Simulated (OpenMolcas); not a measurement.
Run report: C2H3FO, geometry relaxation (part 1 of 5)

C2H3FO, computed with CASSCF/ANO-S-VDZP (OpenMolcas 26.06).

The geometry comes from this level: PBE0-D4/def2-TZVP.

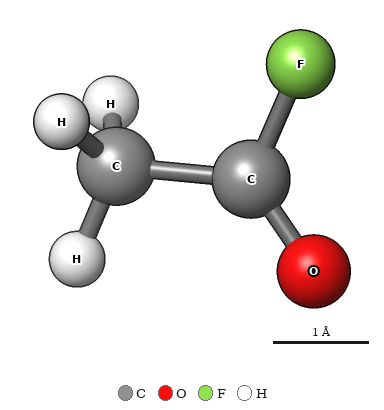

Figure 1. The input geometry (ball-and-stick view, seen at a tilt). Bond lengths as drawn: C–C 1.49 Å, C–F 1.35 Å, C–H 1.09 Å and C–O 1.18 Å.

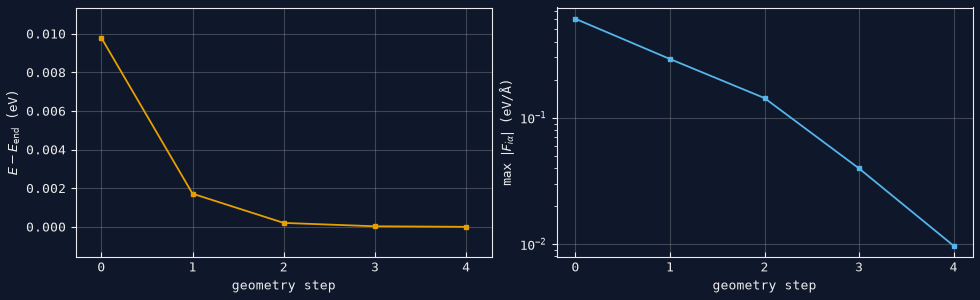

Figure 2. Progress of the relaxation, step by step (steps are counted from 0).

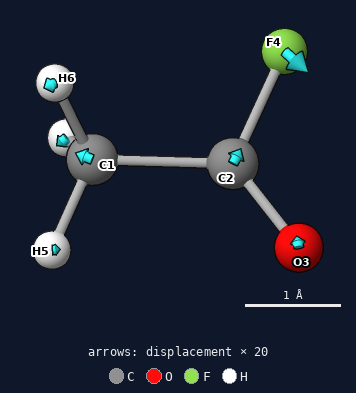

Figure 3. The starting structure with the displacements as teal arrows, magnified 20 times (ball-and-stick view, seen at a tilt). The two geometries are laid on each other by the best rigid fit. The energy falls by 0.010 eV in 4 geometry steps. The largest force component goes from 0.61 to 0.0097 eV/Å. The atom that moves furthest after the best rigid fit is F4 (0.018 Å). By element the largest moves are F 0.018 Å, C 0.010 Å, H 0.008 Å, O 0.007 Å. Among the contacts that change: C2–F4 1.351 → 1.336 Å, C1–C2 1.488 → 1.501 Å. (Atoms are counted from 1 in the order of the input.)

These pictures come from the run below.

Input file
```
&GATEWAY
 XBAS
 C.ANO-S-VDZP
 O.ANO-S-VDZP
 F.ANO-S-VDZP
 H.ANO-S-VDZP
 End of Basis
 ZMAT
 C1
 C2 1 1.487591
 O3 2 1.179108 1 129.23661
 F4 2 1.351327 3 120.21988 1 -179.99686
 H5 1 1.086721 2 109.93339 3 0.00208
 H6 1 1.091693 5 110.35991 2 -120.7854
 H7 1 1.091703 5 110.35909 6 -118.42866
 End of ZMAT
 RICD
>>> COPY $CurrDir/step2.RasOrb $Project.RasOrb
>>> EXPORT MOLCAS_MAXITER=40
>>> Do While

&SEWARD

&RASSCF
 FILEORB=$Project.RasOrb
 SPIN=1
 NACTEL=2 0 0
 INACTIVE=15
 RAS2=2
 ORBLISTING=Nothing

&SLAPAF
>>> EndDo
```

Command:
```bash
export MOLCAS_MEM=1860
pymolcas step3.input > step3.log
```

Log
```
--- Start Module: gateway ---

                                              &GATEWAY

                       available to each process: 1.9 GB of memory, 1 thread

++    Symmetry information:
      ---------------------

                    Character Table for C1

                             E
                    a        1  x, y, xy, Rz, z, xz, Ry, yz, Rx, I
--

++    Basis set information:
      ----------------------

      Basis set label: C.ANO-S...3S2P1D.

      Electronic valence basis set:
      ------------------
      Associated Effective Charge   6.000000 au
      Associated Actual Charge      6.000000 au
      Nuclear Model: Point charge

      Shell  nPrim  nBasis  Cartesian Spherical Contaminant
         s      10       3        X
         p       6       2        X
         d       3       1                 X

      Basis set label: O.ANO-S...3S2P1D.

      Electronic valence basis set:
      ------------------
      Associated Effective Charge   8.000000 au
      Associated Actual Charge      8.000000 au
      Nuclear Model: Point charge

      Shell  nPrim  nBasis  Cartesian Spherical Contaminant
         s      10       3        X
         p       6       2        X
         d       3       1                 X

      Basis set label: F.ANO-S...3S2P1D.

      Electronic valence basis set:
      ------------------
      Associated Effective Charge   9.000000 au
      Associated Actual Charge      9.000000 au
      Nuclear Model: Point charge

      Shell  nPrim  nBasis  Cartesian Spherical Contaminant
         s      10       3        X
         p       6       2        X
         d       3       1                 X

      Basis set label: H.ANO-S...2S1P.

      Electronic valence basis set:
      ------------------
      Associated Effective Charge   1.000000 au
      Associated Actual Charge      1.000000 au
      Nuclear Model: Point charge

      Shell  nPrim  nBasis  Cartesian Spherical Contaminant
         s       7       2        X
         p       3       1        X
--

++    Molecular structure info:
      -------------------------

                    ************************************************
                    **** Cartesian Coordinates / bohr, angstrom ****
                    ************************************************

     Center  Label                x              y              z                     x              y              z
        1      C1               0.000000       0.000000       0.000000              0.000000       0.000000       0.000000
        2      C2               0.000000       0.000000       2.811140              0.000000       0.000000       1.487591
        3      O3               1.725824       0.000000       4.220525              0.913267       0.000000       2.233406
        4      F4              -2.391242       0.000121       3.707259             -1.265391       0.000064       1.961797
        5      H5               1.930573      -0.000070      -0.700130              1.021615      -0.000037      -0.370493
        6      H6              -1.012304      -1.661544      -0.685919             -0.535688      -0.879251      -0.362973
        7      H7              -1.012174       1.661632      -0.685954             -0.535619       0.879298      -0.362991

                    ***************************************
                    *    InterNuclear Distances / bohr    *
                    ***************************************

               1 C1            2 C2            3 O3            4 F4            5 H5            6 H6
    1 C1       0.000000
    2 C2       2.811140        0.000000
    3 O3       4.559748        2.228191        0.000000
    4 F4       4.411553        2.553638        4.148937        0.000000
    5 H5       2.053605        4.007010        4.924913        6.172776        0.000000
    6 H6       2.063001        4.001863        5.859289        4.895162        3.379530        0.000000
    7 H7       2.063020        4.001897        5.859283        4.895178        3.379528        3.323176

               7 H7
    7 H7       0.000000

                    *******************************************
                    *    InterNuclear Distances / angstrom    *
                    *******************************************

               1 C1            2 C2            3 O3            4 F4            5 H5            6 H6
    1 C1       0.000000
    2 C2       1.487591        0.000000
    3 O3       2.412915        1.179108        0.000000
    4 F4       2.334494        1.351327        2.195523        0.000000
    5 H5       1.086721        2.120418        2.606152        3.266492        0.000000
    6 H6       1.091693        2.117695        3.100602        2.590408        1.788370        0.000000
    7 H7       1.091703        2.117713        3.100599        2.590417        1.788369        1.758549

               7 H7
    7 H7       0.000000

                    **************************************
                    *    Valence Bond Angles / degree    *
                    **************************************
                          Atom centers                 Phi
                      2 C2       1 C1       5 H5       109.93
                      2 C2       1 C1       6 H6       109.42
                      2 C2       1 C1       7 H7       109.42
                      5 H5       1 C1       6 H6       110.36
                      5 H5       1 C1       7 H7       110.36
                      6 H6       1 C1       7 H7       107.30
                      1 C1       2 C2       3 O3       129.24
                      1 C1       2 C2       4 F4       110.54
                      3 O3       2 C2       4 F4       120.22

           ***************************************************************
           *              Valence Dihedral Angles / degree               *
           ***************************************************************
                    Atom centers                       Phi1     Phi2     Theta
           3 O3       2 C2       1 C1       5 H5        129.24   109.93     0.00
           3 O3       2 C2       1 C1       6 H6        129.24   109.42   121.35
           3 O3       2 C2       1 C1       7 H7        129.24   109.42  -121.35
           4 F4       2 C2       1 C1       5 H5        110.54   109.93   180.00
           4 F4       2 C2       1 C1       6 H6        110.54   109.42   -58.65
           4 F4       2 C2       1 C1       7 H7        110.54   109.42    58.65
--

            Nuclear Potential Energy            119.23329016 au

--- Stop Module: gateway /rc=_RC_ALL_IS_WELL_ ---

>>> COPY step2.RasOrb step3.RasOrb

>>> EXPORT MOLCAS_MAXITER = 40

--- Start Module: seward ---

                                              &SEWARD

                       available to each process: 1.9 GB of memory, 1 thread

               SEWARD will generate:
                  Multipole Moment integrals up to order  2
                  Kinetic Energy integrals
                  Nuclear Attraction integrals (point charge)
                  One-Electron Hamiltonian integrals
                  Velocity integrals
                  Orbital angular momentum around ( -0.2890   0.0000   2.7345 )
                  Velocity quadrupole around ( -0.2890   0.0000   2.7345 )
                  RI decomposed two-electron repulsion integrals stored Cholesky style
                   - acCD auxiliary basis
                   - CD Threshold:   1.00E-04

                   Integrals are discarded if absolute value <: 1.00E-14
                   Integral cutoff threshold is set to       <: 1.00E-16

            Nuclear Potential Energy            119.23329016 au

      Basis set specifications :
      Symmetry species         a
      Basis functions           71

--- Stop Module: seward /rc=_RC_ALL_IS_WELL_ ---

--- Start Module: rasscf ---

                                              &RASSCF

                       available to each process: 1.9 GB of memory, 1 thread

      Header of the ONEINT file:
      --------------------------

      OrdInt status: non-squared

      Cartesian coordinates in angstrom:
      -----------------------------------------------------
      No.  Label        X            Y            Z
      -----------------------------------------------------
       1   C1         0.00000000   0.00000000   0.00000000
       2   C2         0.00000000   0.00000000   1.48759100
       3   O3         0.91326688   0.00000000   2.23340550
       4   F4        -1.26539067   0.00006399   1.96179675
       5   H5         1.02161512  -0.00003709  -0.37049303
       6   H6        -0.53568828  -0.87925110  -0.36297269
       7   H7        -0.53561935   0.87929778  -0.36299142
      -----------------------------------------------------
      Nuclear repulsion energy =  119.23329016

++    Wave function specifications:
      -----------------------------

      Number of closed shell electrons          30
      Number of electrons in active shells       2
      Max number of holes in RAS1 space          0
      Max nr of electrons in RAS3 space          0
      Number of inactive orbitals               15
      Number of active orbitals                  2
      Number of secondary orbitals              54
      Spin quantum number                      0.0
      State symmetry                             1
--

++    Orbital specifications:
      -----------------------

      Symmetry species                           1
                                                 a
      Frozen orbitals                            0
      Inactive orbitals                         15
      Active orbitals                            2
      RAS1 orbitals                              0
      RAS2 orbitals                              2
      RAS3 orbitals                              0
      Secondary orbitals                        54
      Deleted orbitals                           0
      Number of basis functions                 71
--

++    CI expansion specifications:
      ----------------------------

      Number of CSFs                             3
      Number of spin combinations                3
      Number of determinants                     4
      Number of root(s) required                 1
      Root chosen for geometry opt.              1
      CI root used                               1

      highest root included in the CI            1
      max. size of the explicit Hamiltonian      3
--

++    Optimization specifications:
      ----------------------------

      RASSCF algorithm: LK RI/DF
      Maximum number of macro iterations       200
      Maximum number of SX iterations          100
      Threshold for RASSCF energy            1.000E-08
      Threshold for max MO rotation          1.000E-01
      Threshold for max BLB element          1.000E-04
      Level shift parameter                  5.000E-01
      Make Quasi-Newton update
--

      The MO-coefficients are taken from the file:
      step3.RasOrb
      Title: RASSCF average (pseudo-natural) orbitals

      Total molecular charge    0.00

      ************************************************************************************************************************
      *                                            Wave function control section                                             *
      ************************************************************************************************************************

                                         RASSCF iterations: Energy and convergence statistics
                                         ----------------------------------------------------

          iter iter root      energy       change     param      element    value   shift minimum  type update hh:mm:ss
 Nr of preliminary CI iterations:   1
        1   1    4    1  -251.88904594    0.00E+00  -1.06E-05    6  52 1 -2.03E-05   0.00   0.00    SX    NO    0:00:00
        2   1    3    1  -251.88904595   -2.81E-09   9.80E-06    6  52 1  9.15E-06   0.00   0.00    SX    NO    0:00:00
        3   1    4    1  -251.88904595    2.38E-10   4.06E-06    6  52 1 -9.40E-06   0.00   0.00    SX    NO    0:00:00
        4   1    3    1  -251.88904595   -3.48E-10  -6.99E-06    6  52 1  6.44E-06   0.00   0.00    SX    NO    0:00:00
      Convergence after  4 iterations
        5   1    3    1  -251.88904595    4.48E-11  -6.99E-06    6  52 1 -5.53E-06   0.00   0.00    SX    NO    0:00:00

      ************************************************************************************************************************
                                                      Wave function printout:
                       occupation of active orbitals, and spin coupling of open shells (u,d: Spin up or down)
      ************************************************************************************************************************

      Note: transformation to natural orbitals
      has been made, which may change the order of the CSFs.

      printout of CI-coefficients larger than  0.05 for root  1
      energy=    -251.889046
      conf/sym  11     Coeff  Weight
             1  20   0.98486 0.96995
             3  02  -0.17334 0.03005

      Natural orbitals and occupation numbers for root  1
      sym 1:   1.939909   0.060091
```

Run time: the OpenMolcas run behind this (7 atoms in its input) took 25 s (wall time) on one thread of Arm Neoverse V1. The host was shared with other jobs, which can slow a run.
